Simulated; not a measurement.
A series of calculations on CH$_{6}$BFO

Part 1: Relaxation

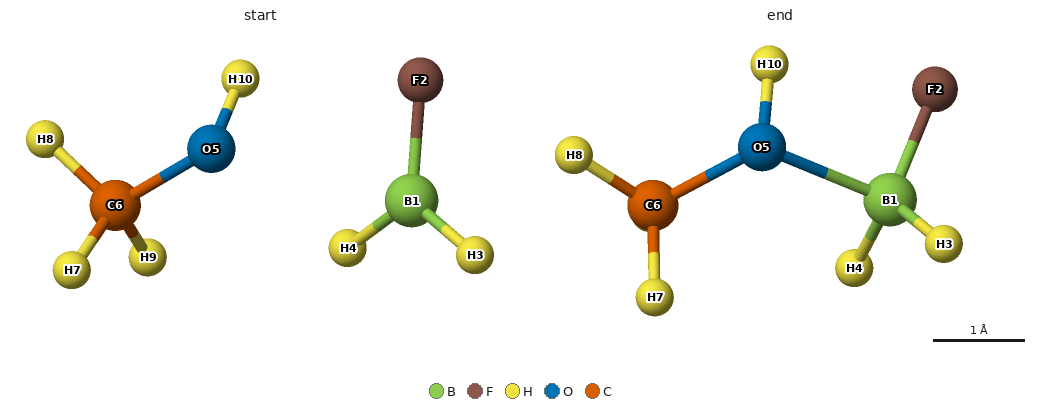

The structure of CH6BFO before (left) and after (right) a relaxation, at one scale.

The picture is a ball-and-stick view, seen at a tilt.

The run was meant to prepare an end point of a later path (reaction) calculation, from a guessed geometry; whether the relaxed structure still is that end point isn't judged here.

These are results of RKS LDA/6-31G*, not measurements.

Input file:
```yaml
crystal:
  periodic: [false, false, false]
  atoms:
    - { symbol: B, position_ang: [0.136528, 0.33635, -0.04619] }
    - { symbol: F, position_ang: [-0.142648, 0.562918, 1.231912] }
    - { symbol: H, position_ang: [1.237732, 0.627396, -0.453836] }
    - { symbol: H, position_ang: [-0.787945, -0.039238, -0.745589] }
    - { symbol: O, position_ang: [0.282682, -2.114658, 0.796181] }
    - { symbol: C, position_ang: [-0.626028, -2.8802, 0.033509] }
    - { symbol: H, position_ang: [-0.036812, -3.649621, -0.500417] }
    - { symbol: H, position_ang: [-1.375146, -3.401475, 0.668938] }
    - { symbol: H, position_ang: [-1.165105, -2.267188, -0.726091] }
    - { symbol: H, position_ang: [-0.233457, -1.548483, 1.426583] }
basis:
  gaussian: { orbitals: "6-31G*" }
hamiltonian:
  xc: lda
relax:
  f_tol: 0.03
  max_steps: 50
output:
  orbitals: {}
```

Command:
```bash
dft run input.yaml --threads 1 --pin off --max-ram 2048MiB --backend cpu --events-out ev --progress --plain --runs-dir out
```

Describe what moved and what it gained.

H7 moves most after the best rigid fit: 0.83 Å. Largest moves by element: H 0.83 Å, B 0.52 Å, O 0.49 Å, C 0.21 Å, F 0.20 Å. Among the contacts that change: B1–O5 2.596 → 1.655 Å, B1–F2 1.328 → 1.386 Å, O5–C6 1.412 → 1.428 Å, C6–H9 1.115 → 1.105 Å. New bonds form, among them: B1–O5 (2.60 → 1.66 Å). Bond angles that change, for instance: H3–B1–H4 124.8° → 118.1°, H8–C6–H9 108.7° → 111.7°, O5–C6–H8 112.3° → 109.3°. After 9 geometry steps the energy has fallen by 61.9 kJ/mol. The largest force component goes from 0.68 to 0.018 eV/Å.

Part 2: Relaxation

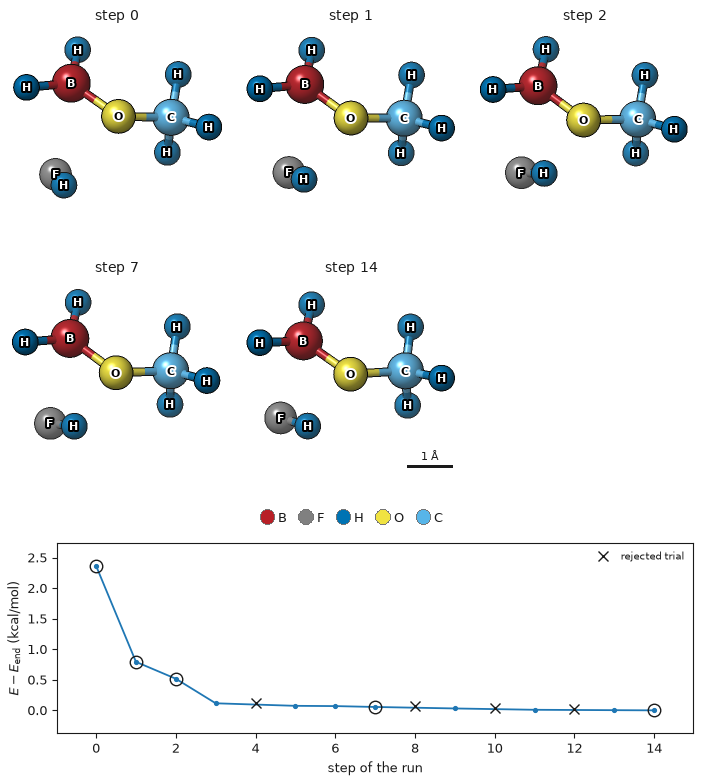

Frames of a relaxation of CH₆BFO, marked on the history of the run. A ball-and-stick model, seen at a tilt.

The run was meant to prepare an end point of a later path (reaction) calculation, from a guessed geometry; whether the relaxed structure still is that end point isn't judged here.

Computed with RKS LDA/6-31G* in the program.

Input
```yaml
crystal:
  periodic: [false, false, false]
  atoms:
    - { symbol: B, position_ang: [0.165428, -0.402858, -0.439959] }
    - { symbol: F, position_ang: [-0.598872, -0.342359, 1.957025] }
    - { symbol: H, position_ang: [1.07459, 0.383209, -0.323622] }
    - { symbol: H, position_ang: [-0.917935, -0.136101, -0.91116] }
    - { symbol: O, position_ang: [0.462109, -1.701542, -0.090866] }
    - { symbol: C, position_ang: [-0.576366, -2.661053, -0.104318] }
    - { symbol: H, position_ang: [-0.137395, -3.660885, -0.266828] }
    - { symbol: H, position_ang: [-1.099617, -2.640388, 0.870716] }
    - { symbol: H, position_ang: [-1.315955, -2.44119, -0.898815] }
    - { symbol: H, position_ang: [0.233814, -0.771033, 1.892828] }
basis:
  gaussian: { orbitals: "6-31G*" }
hamiltonian:
  xc: lda
relax:
  f_tol: 0.03
  max_steps: 50
output:
  orbitals: {}
```

Command:
```bash
dft run input.yaml --threads 1 --pin off --max-ram 2048MiB --backend cpu --events-out ev --progress --plain --runs-dir out
```

### What happens along the run?

The largest moves after the best rigid fit, 0.33 Å, are those of F2 and H10. Largest moves by element: H 0.33 Å, F 0.33 Å, O 0.16 Å, B 0.16 Å, C 0.03 Å. Among the contacts that change: B1–F2 2.517 → 2.138 Å, F2–H10 0.939 → 0.969 Å. Over 10 accepted moves (14 points after the start) the energy falls by 2.36 kcal/mol. Largest force component: 1 eV/Å at the start, 0.022 eV/Å at the end. The line search rejected the trial steps at points 4, 8, 10, 12 of the run, counted from 0. The forces were under the threshold at step 6 (counted from 0), but the run went on from there. From step 0 to 1: H10 moves most (0.19 Å), energy −1.57 kcal/mol. From step 1 to 2: H10 moves most (0.20 Å), energy −0.28 kcal/mol. From step 2 to 7: F2 moves most (0.08 Å), energy −0.46 kcal/mol. From step 7 to 14: F2 moves most (0.16 Å), energy −0.06 kcal/mol.

```json
{"step": "0", "E − E(0), kcal/mol": "0.00", "largest force component, eV/Å": "1.0419", "note": ""}
{"step": "1", "E − E(0), kcal/mol": "-1.57", "largest force component, eV/Å": "0.3549", "note": ""}
{"step": "2", "E − E(0), kcal/mol": "-1.85", "largest force component, eV/Å": "0.7258", "note": ""}
{"step": "3", "E − E(0), kcal/mol": "-2.25", "largest force component, eV/Å": "0.2026", "note": ""}
{"step": "4", "E − E(0), kcal/mol": "-2.25", "largest force component, eV/Å": "0.1281", "note": "rejected"}
{"step": "5", "E − E(0), kcal/mol": "-2.29", "largest force component, eV/Å": "0.0365", "note": ""}
{"step": "6", "E − E(0), kcal/mol": "-2.30", "largest force component, eV/Å": "0.0290", "note": ""}
{"step": "7", "E − E(0), kcal/mol": "-2.31", "largest force component, eV/Å": "0.0359", "note": ""}
{"step": "8", "E − E(0), kcal/mol": "-2.29", "largest force component, eV/Å": "0.3089", "note": "rejected"}
{"step": "9", "E − E(0), kcal/mol": "-2.33", "largest force component, eV/Å": "0.0407", "note": ""}
{"step": "10", "E − E(0), kcal/mol": "-2.33", "largest force component, eV/Å": "0.2877", "note": "rejected"}
{"step": "11", "E − E(0), kcal/mol": "-2.36", "largest force component, eV/Å": "0.0163", "note": ""}
{"step": "12", "E − E(0), kcal/mol": "-2.34", "largest force component, eV/Å": "0.0949", "note": "rejected"}
{"step": "13", "E − E(0), kcal/mol": "-2.36", "largest force component, eV/Å": "0.0135", "note": ""}
{"step": "14", "E − E(0), kcal/mol": "-2.36", "largest force component, eV/Å": "0.0224", "note": ""}
```

Limits of the set-up: the start holds two separate molecules, 2.2 Å apart at their closest, whose relative position is a soft coordinate and is computed without a dispersion correction.

Part 3: Path

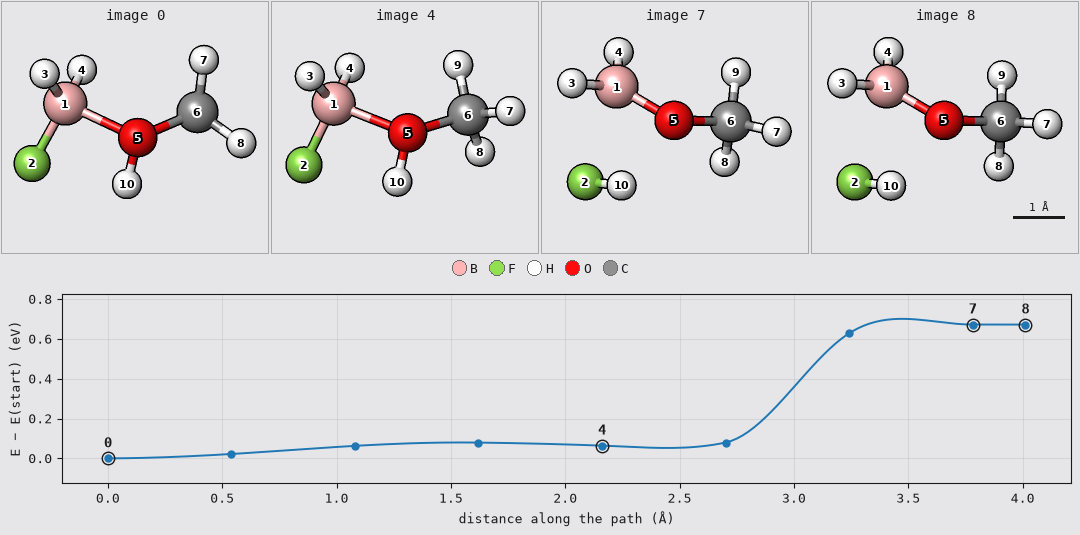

NEB run on CH₆BFO. Images are numbered from 0 (start) to 8 (end). A ball-and-stick model, seen face on.

All numbers below come from RKS LDA/6-31G* in the program. Run with 7 movable images; climbing image; force threshold 0.03 eV/Å; iteration limit 60; starting path through a guess of the saddle point.

Q: Describe the mechanism and the energy profile.

A: Breaking: B1–F2 (1.39 → 2.13 at the top → 2.14 Å), O5–H10 (0.99 → 1.73 at the top → 1.74 Å). Forming: F2–H10 (1.98 → 0.97 at the top → 0.97 Å). Forward barrier 0.67 eV, backward barrier 0.00 eV, with image 7 at the top; the reaction energy is +0.67 eV. The band is converged.

Cost: 7 min on 1 thread of Intel(R) Xeon(R) Platinum 8259CL CPU @ 2.50GHz (Skylake/Cascade Lake) (shared host), peak memory 0.14 GiB.
